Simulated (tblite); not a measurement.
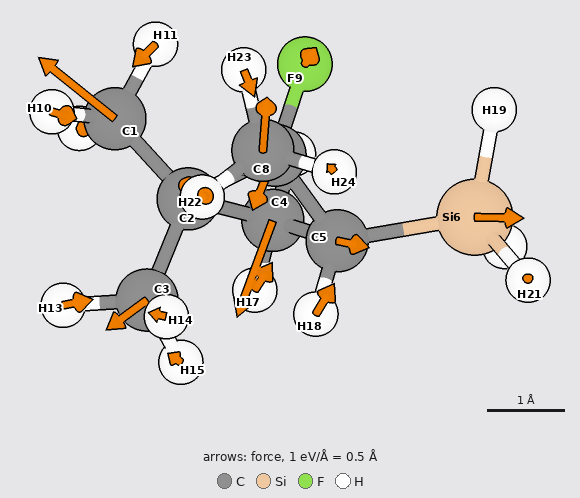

Starting geometry of C7H15FSi with the computed forces as orange arrows. A ball-and-stick model, seen from a free direction.

Method: GFN2-xTB geometry optimisation, gas phase in tblite 0.8.0. 

**Is this structure relaxed? If not, where do the atoms go?**

It isn't relaxed: the largest force vector, on a C atom, is 2.74 eV/Å. The final displacements have little in common with the starting forces (cosine between the two patterns 0.10). An H atom moves most after the best rigid fit: 2.11 Å. Largest moves by element: H 2.11 Å, F 1.03 Å, C 0.99 Å, Si 0.92 Å. Among the contacts that change: C–Si 1.845 → 1.902 Å, C–H 1.132 → 1.088 Å, C–C 1.482 → 1.516 Å, C–C 1.523 → 1.555 Å. Among the angles between lasting bonds that change: C–C–C 118.4° → 109.6°, H–C–H 117.3° → 108.7°, C–C–C 107.8° → 114.7°. Among other motions, torsion angles change about C–C by about 50°, C–C by about 45°, C–C by about 45°. Over 213 geometry steps the energy falls by 130.0 kJ/mol.

The GFN2-xTB geometry optimisation behind this (24 atoms in its input) took 3.4 s of wall time on one thread of Arm Neoverse N1, with a peak memory of 0.18 GiB. The host was shared, so the time is rough.
